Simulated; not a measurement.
**Molecular dynamics, with input and output: CH₄Al₂ClN (part 1 of 5)**

The run: molecular dynamics of CH₄Al₂ClN. Method and program: UKS BLYP/def2-SVP.

It belongs to a series of runs on one base structure; here: dynamics from the highest image of the converged band. Figures and captions count atoms from 1; the log counts them from 0 in places.

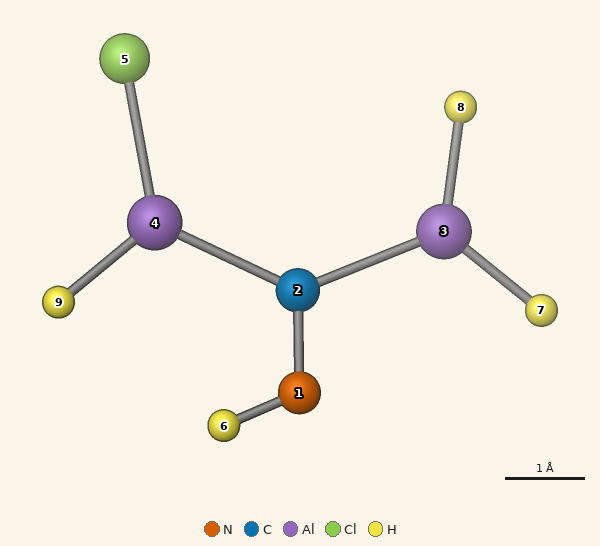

**Figure 1.** The input geometry (ball-and-stick view, seen on its broad side; atoms are numbered from 1 in the order of the input). Sticks mark near contacts. Bond lengths as drawn: Al–C 2.01 Å, Al–Cl 2.13 Å, Al–H 1.59 to 1.60 Å, C–N 1.31 Å and H–N 1.05 Å.

**The input**
```yaml
crystal:
  periodic: [false, false, false]
  atoms:
    - { symbol: "N", position_ang: [-1.385185, -0.717432, 0.655749] }
    - { symbol: C, position_ang: [-0.308922, -0.119955, 0.209745] }
    - { symbol: Al, position_ang: [0.240552, 1.394206, 1.409114] }
    - { symbol: Al, position_ang: [0.463389, -0.853129, -1.495324] }
    - { symbol: Cl, position_ang: [2.216101, -0.129258, -2.467359] }
    - { symbol: H, position_ang: [-1.69939, -1.509608, 0.039835] }
    - { symbol: H, position_ang: [-0.599337, 1.672623, 2.733166] }
    - { symbol: H, position_ang: [1.500983, 2.297921, 1.021436] }
    - { symbol: H, position_ang: [-0.339691, -2.081767, -2.123562] }
magnetization:
  spin_polarized: true
basis:
  gaussian: { orbitals: def2-SVP }
hamiltonian:
  xc: blyp
md:
  timestep: 0.5
  n_steps: 200
  ensemble: nve
  temperature: 100.0
  initial_velocities: maxwell_boltzmann
  seed: 4447
```

Run as:
```bash
dft run input.yaml --threads 2 --pin off --max-ram 3072MiB --backend cpu --events-out ev --progress --plain --runs-dir out
```

**What the program printed**
```
Engine: dft, x86_64-unknown-linux-gnu
Functional definition: BLYP
  parameter beta = 0.0042
  parameter a = 0.04918
  parameter b = 0.132
  parameter c = 0.2533
  parameter d = 0.349
  exchange = b88_x(beta = beta)
  correlation = lyp_c(a = a, b = b, c = c, d = d)
1143 factors; their error is unknown
mean field evaluation 1: about -28288.9850 eV, gradient 4.0e1 eV
mean field evaluation 2: about -28196.7244 eV, gradient 1.1e2 eV
mean field evaluation 4: about -28296.5508 eV, gradient 1.6e1 eV
mean field evaluation 8: about -28297.8196 eV, gradient 7.9e-2 eV
mean field evaluation 16: about -28297.7493 eV, gradient 2.4e-5 eV
mean field -28297.74925383 eV, -1039.9231041749 hartree, gradient 2.4e-5 eV, S^2 0.000000; 0 other end points of the search recorded, 0 dependent functions left out
the calculation of the forces begins
reference -28297.74964568 eV, -1039.9231185752 hartree; 30, 30 occupied and 72, 72 virtual orbitals, 1143 factors
md step     0: t =     0.00 fs  T =   100.0 K  F+E_penalty+E_count = -28297.74925383 eV  E_kin = 0.090482 eV  conserved = -28297.65877183 eV  (33 SCF iters)
these checks for a lower state are left out or cut short: starts, cluster_reference, orbital_swaps, neighbouring_geometries, increment
1143 factors; their error is unknown
mean field -28297.74758013 eV, -1039.9230426675 hartree, gradient 1.6e-5 eV, S^2 0.000000; 0 other end points of the search recorded, 0 dependent functions left out
the calculation of the forces begins
reference -28297.74797194 eV, -1039.9230570663 hartree; 30, 30 occupied and 72, 72 virtual orbitals, 1143 factors
md step     1: t =     0.50 fs  T =    98.2 K  F+E_penalty+E_count = -28297.74758013 eV  E_kin = 0.088819 eV  conserved = -28297.65876129 eV  (35 SCF iters)
[... from here on the SCF iterations and repeated set-up lines of each step are left out, up to the last step ...]
md step     2: t =     1.00 fs  T =    92.8 K  F+E_penalty+E_count = -28297.74266682 eV  E_kin = 0.083949 eV  conserved = -28297.65871735 eV  (35 SCF iters)
md step     3: t =     1.50 fs  T =    84.6 K  F+E_penalty+E_count = -28297.73523239 eV  E_kin = 0.076584 eV  conserved = -28297.65864834 eV  (35 SCF iters)
md step     4: t =     2.00 fs  T =    74.9 K  F+E_penalty+E_count = -28297.72638282 eV  E_kin = 0.067813 eV  conserved = -28297.65856948 eV  (35 SCF iters)
md step     5: t =     2.50 fs  T =    65.1 K  F+E_penalty+E_count = -28297.71737734 eV  E_kin = 0.058880 eV  conserved = -28297.65849743 eV  (35 SCF iters)
md step     6: t =     3.00 fs  T =    56.3 K  F+E_penalty+E_count = -28297.70936665 eV  E_kin = 0.050922 eV  conserved = -28297.65844515 eV  (29 SCF iters)
md step     7: t =     3.50 fs  T =    49.5 K  F+E_penalty+E_count = -28297.70318537 eV  E_kin = 0.044766 eV  conserved = -28297.65841930 eV  (28 SCF iters)
md step     8: t =     4.00 fs  T =    45.1 K  F+E_penalty+E_count = -28297.69925167 eV  E_kin = 0.040833 eV  conserved = -28297.65841850 eV  (27 SCF iters)
md step     9: t =     4.50 fs  T =    43.3 K  F+E_penalty+E_count = -28297.69758588 eV  E_kin = 0.039150 eV  conserved = -28297.65843636 eV  (28 SCF iters)
md step    10: t =     5.00 fs  T =    43.6 K  F+E_penalty+E_count = -28297.69790849 eV  E_kin = 0.039443 eV  conserved = -28297.65846501 eV  (28 SCF iters)
md step    11: t =     5.50 fs  T =    45.6 K  F+E_penalty+E_count = -28297.69976433 eV  E_kin = 0.041267 eV  conserved = -28297.65849749 eV  (28 SCF iters)
md step    12: t =     6.00 fs  T =    48.7 K  F+E_penalty+E_count = -28297.70263139 eV  E_kin = 0.044102 eV  conserved = -28297.65852933 eV  (27 SCF iters)
md step    13: t =     6.50 fs  T =    52.4 K  F+E_penalty+E_count = -28297.70599444 eV  E_kin = 0.047437 eV  conserved = -28297.65855789 eV  (27 SCF iters)
md step    14: t =     7.00 fs  T =    56.1 K  F+E_penalty+E_count = -28297.70938530 eV  E_kin = 0.050803 eV  conserved = -28297.65858205 eV  (28 SCF iters)
md step    15: t =     7.50 fs  T =    59.5 K  F+E_penalty+E_count = -28297.71239881 eV  E_kin = 0.053797 eV  conserved = -28297.65860220 eV  (28 SCF iters)
md step    16: t =     8.00 fs  T =    62.0 K  F+E_penalty+E_count = -28297.71469273 eV  E_kin = 0.056075 eV  conserved = -28297.65861819 eV  (28 SCF iters)
md step    17: t =     8.50 fs  T =    63.4 K  F+E_penalty+E_count = -28297.71598597 eV  E_kin = 0.057356 eV  conserved = -28297.65863037 eV  (27 SCF iters)
md step    18: t =     9.00 fs  T =    63.5 K  F+E_penalty+E_count = -28297.71605857 eV  E_kin = 0.057421 eV  conserved = -28297.65863801 eV  (35 SCF iters)
md step    19: t =     9.50 fs  T =    62.0 K  F+E_penalty+E_count = -28297.71476545 eV  E_kin = 0.056126 eV  conserved = -28297.65863937 eV  (36 SCF iters)
md step    20: t =    10.00 fs  T =    59.1 K  F+E_penalty+E_count = -28297.71206724 eV  E_kin = 0.053436 eV  conserved = -28297.65863162 eV  (36 SCF iters)
md step    21: t =    10.50 fs  T =    54.7 K  F+E_penalty+E_count = -28297.70807683 eV  E_kin = 0.049465 eV  conserved = -28297.65861162 eV  (40 SCF iters)
md step    22: t =    11.00 fs  T =    49.2 K  F+E_penalty+E_count = -28297.70310815 eV  E_kin = 0.044531 eV  conserved = -28297.65857762 eV  (36 SCF iters)
md step    23: t =    11.50 fs  T =    43.3 K  F+E_penalty+E_count = -28297.69770156 eV  E_kin = 0.039170 eV  conserved = -28297.65853118 eV  (36 SCF iters)
md step    24: t =    12.00 fs  T =    37.7 K  F+E_penalty+E_count = -28297.69259517 eV  E_kin = 0.034117 eV  conserved = -28297.65847841 eV  (29 SCF iters)
md step    25: t =    12.50 fs  T =    33.4 K  F+E_penalty+E_count = -28297.68862208 eV  E_kin = 0.030192 eV  conserved = -28297.65843017 eV  (28 SCF iters)
md step    26: t =    13.00 fs  T =    31.1 K  F+E_penalty+E_count = -28297.68653947 eV  E_kin = 0.028141 eV  conserved = -28297.65839890 eV  (28 SCF iters)
md step    27: t =    13.50 fs  T =    31.4 K  F+E_penalty+E_count = -28297.68683562 eV  E_kin = 0.028442 eV  conserved = -28297.65839409 eV  (28 SCF iters)
md step    28: t =    14.00 fs  T =    34.4 K  F+E_penalty+E_count = -28297.68958417 eV  E_kin = 0.031166 eV  conserved = -28297.65841817 eV  (28 SCF iters)
md step    29: t =    14.50 fs  T =    39.7 K  F+E_penalty+E_count = -28297.69440710 eV  E_kin = 0.035942 eV  conserved = -28297.65846527 eV  (28 SCF iters)
md step    30: t =    15.00 fs  T =    46.5 K  F+E_penalty+E_count = -28297.70056520 eV  E_kin = 0.042041 eV  conserved = -28297.65852377 eV  (28 SCF iters)
md step    31: t =    15.50 fs  T =    53.7 K  F+E_penalty+E_count = -28297.70713890 eV  E_kin = 0.048558 eV  conserved = -28297.65858052 eV  (28 SCF iters)
md step    32: t =    16.00 fs  T =    60.4 K  F+E_penalty+E_count = -28297.71323231 eV  E_kin = 0.054607 eV  conserved = -28297.65862574 eV  (29 SCF iters)
md step    33: t =    16.50 fs  T =    65.7 K  F+E_penalty+E_count = -28297.71813191 eV  E_kin = 0.059478 eV  conserved = -28297.65865432 eV  (35 SCF iters)
md step    34: t =    17.00 fs  T =    69.3 K  F+E_penalty+E_count = -28297.72138948 eV  E_kin = 0.062724 eV  conserved = -28297.65866597 eV  (36 SCF iters)
md step    35: t =    17.50 fs  T =    70.9 K  F+E_penalty+E_count = -28297.72283007 eV  E_kin = 0.064167 eV  conserved = -28297.65866339 eV  (36 SCF iters)
md step    36: t =    18.00 fs  T =    70.6 K  F+E_penalty+E_count = -28297.72251087 eV  E_kin = 0.063861 eV  conserved = -28297.65865035 eV  (36 SCF iters)
md step    37: t =    18.50 fs  T =    68.6 K  F+E_penalty+E_count = -28297.72066054 eV  E_kin = 0.062030 eV  conserved = -28297.65863039 eV  (36 SCF iters)
md step    38: t =    19.00 fs  T =    65.2 K  F+E_penalty+E_count = -28297.71761981 eV  E_kin = 0.059013 eV  conserved = -28297.65860637 eV  (36 SCF iters)
md step    39: t =    19.50 fs  T =    61.0 K  F+E_penalty+E_count = -28297.71379264 eV  E_kin = 0.055212 eV  conserved = -28297.65858026 eV  (36 SCF iters)
md step    40: t =    20.00 fs  T =    56.4 K  F+E_penalty+E_count = -28297.70961069 eV  E_kin = 0.051057 eV  conserved = -28297.65855409 eV  (29 SCF iters)
md step    41: t =    20.50 fs  T =    51.9 K  F+E_penalty+E_count = -28297.70550521 eV  E_kin = 0.046977 eV  conserved = -28297.65852856 eV  (29 SCF iters)
md step    42: t =    21.00 fs  T =    47.9 K  F+E_penalty+E_count = -28297.70189018 eV  E_kin = 0.043385 eV  conserved = -28297.65850472 eV  (29 SCF iters)
md step    43: t =    21.50 fs  T =    44.9 K  F+E_penalty+E_count = -28297.69914889 eV  E_kin = 0.040665 eV  conserved = -28297.65848352 eV  (28 SCF iters)
md step    44: t =    22.00 fs  T =    43.3 K  F+E_penalty+E_count = -28297.69762144 eV  E_kin = 0.039155 eV  conserved = -28297.65846631 eV  (27 SCF iters)
md step    45: t =    22.50 fs  T =    43.2 K  F+E_penalty+E_count = -28297.69758247 eV  E_kin = 0.039127 eV  conserved = -28297.65845568 eV  (28 SCF iters)
md step    46: t =    23.00 fs  T =    45.0 K  F+E_penalty+E_count = -28297.69919727 eV  E_kin = 0.040741 eV  conserved = -28297.65845608 eV  (28 SCF iters)
md step    47: t =    23.50 fs  T =    48.6 K  F+E_penalty+E_count = -28297.70245173 eV  E_kin = 0.043979 eV  conserved = -28297.65847253 eV  (33 SCF iters)
md step    48: t =    24.00 fs  T =    53.7 K  F+E_penalty+E_count = -28297.70707453 eV  E_kin = 0.048566 eV  conserved = -28297.65850830 eV  (29 SCF iters)
md step    49: t =    24.50 fs  T =    59.6 K  F+E_penalty+E_count = -28297.71248986 eV  E_kin = 0.053929 eV  conserved = -28297.65856110 eV  (29 SCF iters)
md step    50: t =    25.00 fs  T =    65.5 K  F+E_penalty+E_count = -28297.71784959 eV  E_kin = 0.059226 eV  conserved = -28297.65862332 eV  (35 SCF iters)
md step    51: t =    25.50 fs  T =    70.2 K  F+E_penalty+E_count = -28297.72216073 eV  E_kin = 0.063479 eV  conserved = -28297.65868157 eV  (36 SCF iters)
md step    52: t =    26.00 fs  T =    72.7 K  F+E_penalty+E_count = -28297.72449156 eV  E_kin = 0.065770 eV  conserved = -28297.65872182 eV  (35 SCF iters)
md step    53: t =    26.50 fs  T =    72.3 K  F+E_penalty+E_count = -28297.72418960 eV  E_kin = 0.065456 eV  conserved = -28297.65873396 eV  (35 SCF iters)
md step    54: t =    27.00 fs  T =    68.9 K  F+E_penalty+E_count = -28297.72104073 eV  E_kin = 0.062326 eV  conserved = -28297.65871499 eV  (36 SCF iters)
md step    55: t =    27.50 fs  T =    62.6 K  F+E_penalty+E_count = -28297.71532134 eV  E_kin = 0.056652 eV  conserved = -28297.65866898 eV  (36 SCF iters)
md step    56: t =    28.00 fs  T =    54.3 K  F+E_penalty+E_count = -28297.70773779 eV  E_kin = 0.049132 eV  conserved = -28297.65860542 eV  (36 SCF iters)
md step    57: t =    28.50 fs  T =    45.0 K  F+E_penalty+E_count = -28297.69928014 eV  E_kin = 0.040744 eV  conserved = -28297.65853610 eV  (29 SCF iters)
md step    58: t =    29.00 fs  T =    36.0 K  F+E_penalty+E_count = -28297.69103544 eV  E_kin = 0.032563 eV  conserved = -28297.65847273 eV  (28 SCF iters)
md step    59: t =    29.50 fs  T =    28.3 K  F+E_penalty+E_count = -28297.68400294 eV  E_kin = 0.025578 eV  conserved = -28297.65842461 eV  (27 SCF iters)
md step    60: t =    30.00 fs  T =    22.7 K  F+E_penalty+E_count = -28297.67894484 eV  E_kin = 0.020547 eV  conserved = -28297.65839744 eV  (26 SCF iters)
md step    61: t =    30.50 fs  T =    19.8 K  F+E_penalty+E_count = -28297.67629276 eV  E_kin = 0.017900 eV  conserved = -28297.65839294 eV  (26 SCF iters)
md step    62: t =    31.00 fs  T =    19.6 K  F+E_penalty+E_count = -28297.67611972 eV  E_kin = 0.017711 eV  conserved = -28297.65840892 eV  (28 SCF iters)
md step    63: t =    31.50 fs  T =    21.8 K  F+E_penalty+E_count = -28297.67817715 eV  E_kin = 0.019738 eV  conserved = -28297.65843942 eV  (27 SCF iters)
md step    64: t =    32.00 fs  T =    26.0 K  F+E_penalty+E_count = -28297.68198895 eV  E_kin = 0.023513 eV  conserved = -28297.65847632 eV  (28 SCF iters)
md step    65: t =    32.50 fs  T =    31.5 K  F+E_penalty+E_count = -28297.68697963 eV  E_kin = 0.028468 eV  conserved = -28297.65851131 eV  (28 SCF iters)
md step    66: t =    33.00 fs  T =    37.6 K  F+E_penalty+E_count = -28297.69260329 eV  E_kin = 0.034065 eV  conserved = -28297.65853866 eV  (28 SCF iters)
md step    67: t =    33.50 fs  T =    44.1 K  F+E_penalty+E_count = -28297.69843220 eV  E_kin = 0.039875 eV  conserved = -28297.65855730 eV  (28 SCF iters)
md step    68: t =    34.00 fs  T =    50.4 K  F+E_penalty+E_count = -28297.70417262 eV  E_kin = 0.045601 eV  conserved = -28297.65857128 eV  (28 SCF iters)
md step    69: t =    34.50 fs  T =    56.4 K  F+E_penalty+E_count = -28297.70960285 eV  E_kin = 0.051015 eV  conserved = -28297.65858754 eV  (40 SCF iters)
md step    70: t =    35.00 fs  T =    61.7 K  F+E_penalty+E_count = -28297.71446810 eV  E_kin = 0.055856 eV  conserved = -28297.65861163 eV  (35 SCF iters)
md step    71: t =    35.50 fs  T =    66.0 K  F+E_penalty+E_count = -28297.71839852 eV  E_kin = 0.059755 eV  conserved = -28297.65864349 eV  (35 SCF iters)
md step    72: t =    36.00 fs  T =    68.8 K  F+E_penalty+E_count = -28297.72091337 eV  E_kin = 0.062238 eV  conserved = -28297.65867583 eV  (35 SCF iters)
md step    73: t =    36.50 fs  T =    69.4 K  F+E_penalty+E_count = -28297.72153326 eV  E_kin = 0.062837 eV  conserved = -28297.65869665 eV  (35 SCF iters)
md step    74: t =    37.00 fs  T =    67.7 K  F+E_penalty+E_count = -28297.71996206 eV  E_kin = 0.061267 eV  conserved = -28297.65869467 eV  (36 SCF iters)
md step    75: t =    37.50 fs  T =    63.7 K  F+E_penalty+E_count = -28297.71625884 eV  E_kin = 0.057594 eV  conserved = -28297.65866434 eV  (36 SCF iters)
md step    76: t =    38.00 fs  T =    57.8 K  F+E_penalty+E_count = -28297.71092249 eV  E_kin = 0.052314 eV  conserved = -28297.65860899 eV  (34 SCF iters)
md step    77: t =    38.50 fs  T =    51.2 K  F+E_penalty+E_count = -28297.70484588 eV  E_kin = 0.046308 eV  conserved = -28297.65853799 eV  (35 SCF iters)
md step    78: t =    39.00 fs  T =    45.0 K  F+E_penalty+E_count = -28297.69915703 eV  E_kin = 0.040690 eV  conserved = -28297.65846680 eV  (28 SCF iters)
md step    79: t =    39.50 fs  T =    40.4 K  F+E_penalty+E_count = -28297.69498429 eV  E_kin = 0.036573 eV  conserved = -28297.65841082 eV  (27 SCF iters)
md step    80: t =    40.00 fs  T =    38.5 K  F+E_penalty+E_count = -28297.69321540 eV  E_kin = 0.034833 eV  conserved = -28297.65838215 eV  (27 SCF iters)
md step    81: t =    40.50 fs  T =    39.7 K  F+E_penalty+E_count = -28297.69430529 eV  E_kin = 0.035918 eV  conserved = -28297.65838727 eV  (28 SCF iters)
md step    82: t =    41.00 fs  T =    43.9 K  F+E_penalty+E_count = -28297.69817292 eV  E_kin = 0.039747 eV  conserved = -28297.65842582 eV  (28 SCF iters)
md step    83: t =    41.50 fs  T =    50.5 K  F+E_penalty+E_count = -28297.70420609 eV  E_kin = 0.045715 eV  conserved = -28297.65849088 eV  (27 SCF iters)
md step    84: t =    42.00 fs  T =    58.4 K  F+E_penalty+E_count = -28297.71137105 eV  E_kin = 0.052801 eV  conserved = -28297.65857004 eV  (28 SCF iters)
md step    85: t =    42.50 fs  T =    66.0 K  F+E_penalty+E_count = -28297.71840725 eV  E_kin = 0.059759 eV  conserved = -28297.65864778 eV  (36 SCF iters)
md step    86: t =    43.00 fs  T =    72.2 K  F+E_penalty+E_count = -28297.72407159 eV  E_kin = 0.065363 eV  conserved = -28297.65870890 eV  (35 SCF iters)
md step    87: t =    43.50 fs  T =    75.9 K  F+E_penalty+E_count = -28297.72738376 eV  E_kin = 0.068643 eV  conserved = -28297.65874083 eV  (35 SCF iters)
md step    88: t =    44.00 fs  T =    76.4 K  F+E_penalty+E_count = -28297.72782225 eV  E_kin = 0.069085 eV  conserved = -28297.65873769 eV  (36 SCF iters)
md step    89: t =    44.50 fs  T =    73.7 K  F+E_penalty+E_count = -28297.72541576 eV  E_kin = 0.066714 eV  conserved = -28297.65870223 eV  (36 SCF iters)
md step    90: t =    45.00 fs  T =    68.6 K  F+E_penalty+E_count = -28297.72069839 eV  E_kin = 0.062052 eV  conserved = -28297.65864592 eV  (35 SCF iters)
md step    91: t =    45.50 fs  T =    61.8 K  F+E_penalty+E_count = -28297.71453299 eV  E_kin = 0.055948 eV  conserved = -28297.65858496 eV  (28 SCF iters)
md step    92: t =    46.00 fs  T =    54.5 K  F+E_penalty+E_count = -28297.70786022 eV  E_kin = 0.049326 eV  conserved = -28297.65853449 eV  (27 SCF iters)
md step    93: t =    46.50 fs  T =    47.5 K  F+E_penalty+E_count = -28297.70146450 eV  E_kin = 0.042962 eV  conserved = -28297.65850289 eV  (27 SCF iters)
md step    94: t =    47.00 fs  T =    41.3 K  F+E_penalty+E_count = -28297.69584350 eV  E_kin = 0.037354 eV  conserved = -28297.65848933 eV  (28 SCF iters)
md step    95: t =    47.50 fs  T =    36.2 K  F+E_penalty+E_count = -28297.69121645 eV  E_kin = 0.032730 eV  conserved = -28297.65848628 eV  (55 SCF iters)
md step    96: t =    48.00 fs  T =    32.2 K  F+E_penalty+E_count = -28297.68763727 eV  E_kin = 0.029153 eV  conserved = -28297.65848433 eV  (27 SCF iters)
md step    97: t =    48.50 fs  T =    29.5 K  F+E_penalty+E_count = -28297.68513606 eV  E_kin = 0.026659 eV  conserved = -28297.65847755 eV  (28 SCF iters)
md step    98: t =    49.00 fs  T =    28.0 K  F+E_penalty+E_count = -28297.68381274 eV  E_kin = 0.025347 eV  conserved = -28297.65846547 eV  (27 SCF iters)
md step    99: t =    49.50 fs  T =    28.1 K  F+E_penalty+E_count = -28297.68384717 eV  E_kin = 0.025395 eV  conserved = -28297.65845249 eV  (28 SCF iters)
md step   100: t =    50.00 fs  T =    29.8 K  F+E_penalty+E_count = -28297.68543349 eV  E_kin = 0.026988 eV  conserved = -28297.65844541 eV  (27 SCF iters)
md step   101: t =    50.50 fs  T =    33.4 K  F+E_penalty+E_count = -28297.68867533 eV  E_kin = 0.030225 eV  conserved = -28297.65845075 eV  (27 SCF iters)
md step   102: t =    51.00 fs  T =    38.7 K  F+E_penalty+E_count = -28297.69348393 eV  E_kin = 0.035011 eV  conserved = -28297.65847249 eV  (28 SCF iters)
md step   103: t =    51.50 fs  T =    45.3 K  F+E_penalty+E_count = -28297.69951344 eV  E_kin = 0.041002 eV  conserved = -28297.65851140 eV  (27 SCF iters)
md step   104: t =    52.00 fs  T =    52.6 K  F+E_penalty+E_count = -28297.70615113 eV  E_kin = 0.047587 eV  conserved = -28297.65856402 eV  (28 SCF iters)
md step   105: t =    52.50 fs  T =    59.6 K  F+E_penalty+E_count = -28297.71257144 eV  E_kin = 0.053948 eV  conserved = -28297.65862340 eV  (35 SCF iters)
md step   106: t =    53.00 fs  T =    65.4 K  F+E_penalty+E_count = -28297.71784885 eV  E_kin = 0.059170 eV  conserved = -28297.65867934 eV  (36 SCF iters)
md step   107: t =    53.50 fs  T =    69.0 K  F+E_penalty+E_count = -28297.72111842 eV  E_kin = 0.062398 eV  conserved = -28297.65872033 eV  (35 SCF iters)
md step   108: t =    54.00 fs  T =    69.7 K  F+E_penalty+E_count = -28297.72175841 eV  E_kin = 0.063023 eV  conserved = -28297.65873557 eV  (36 SCF iters)
md step   109: t =    54.50 fs  T =    67.2 K  F+E_penalty+E_count = -28297.71955820 eV  E_kin = 0.060840 eV  conserved = -28297.65871812 eV  (35 SCF iters)
md step   110: t =    55.00 fs  T =    62.1 K  F+E_penalty+E_count = -28297.71482272 eV  E_kin = 0.056155 eV  conserved = -28297.65866777 eV  (36 SCF iters)
```

Run time: the BLYP/def2-SVP dynamics run behind this (9 atoms in its input) needed 10 min of wall time on 2 threads of AMD EPYC 7R13 (Zen 3), with a peak memory of 0.26 GiB. The host was shared, so the time is rough. The program was a development build.
